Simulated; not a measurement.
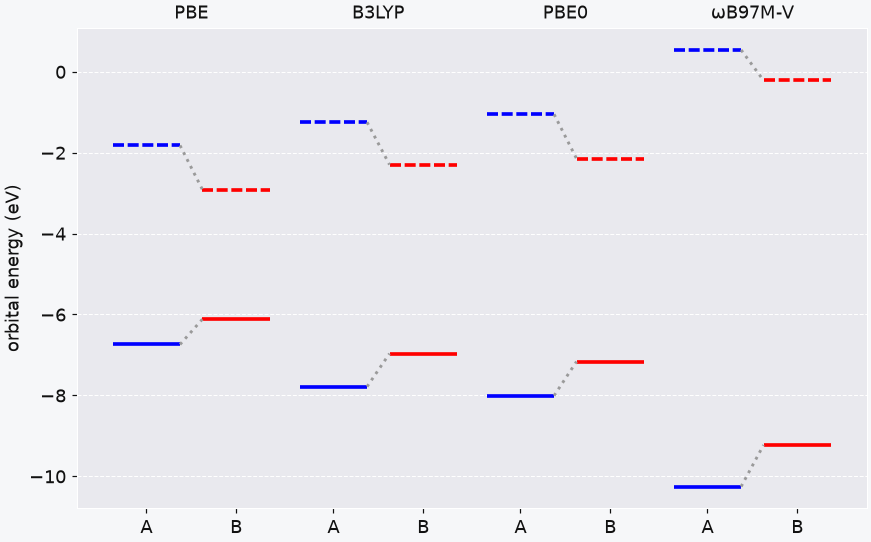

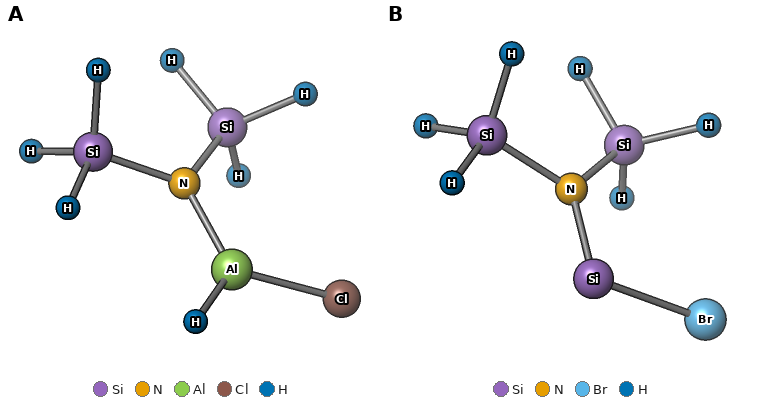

One change: A, AlSi₂NH₇Cl (SMILES [SiH3][N]([SiH3])[AlH][Cl]), becomes B, Si₃NH₆Br (SMILES [SiH3]N([SiH3])[Si]Br). AlHCl (bound through Al) on N is replaced by SiBr (bound through Si). HOMO (solid) and LUMO (dashed) computed in def2-TZVPP at PBE0-D4/def2-TZVP geometries, both minima by their frequencies, gas phase. Empty levels above zero depend strongly on the basis.

Question: What does the change do to HOMO and LUMO?

Answer: PBE: the HOMO rises by 0.63 eV, the LUMO falls by 1.09 eV, and the separation goes from 4.92 to 3.20 eV. B3LYP: the HOMO rises by 0.82 eV, the LUMO falls by 1.05 eV, and the separation goes from 6.54 to 4.67 eV. PBE0: the HOMO rises by 0.84 eV, the LUMO falls by 1.10 eV, and the separation goes from 6.96 to 5.02 eV. ωB97M-V: the HOMO rises by 1.03 eV, the LUMO falls by 0.75 eV, and the separation goes from 10.79 to 9.01 eV.

Question: Do the functionals agree on the effect?

Answer: They agree on the direction for both levels; the HOMO shift lies between 0.63 and 1.03 eV and the LUMO shift between −1.10 and −0.75 eV, while the separations themselves differ by up to 5.9 eV between functionals.

Known limits of this run: one conformer of each flexible molecule.
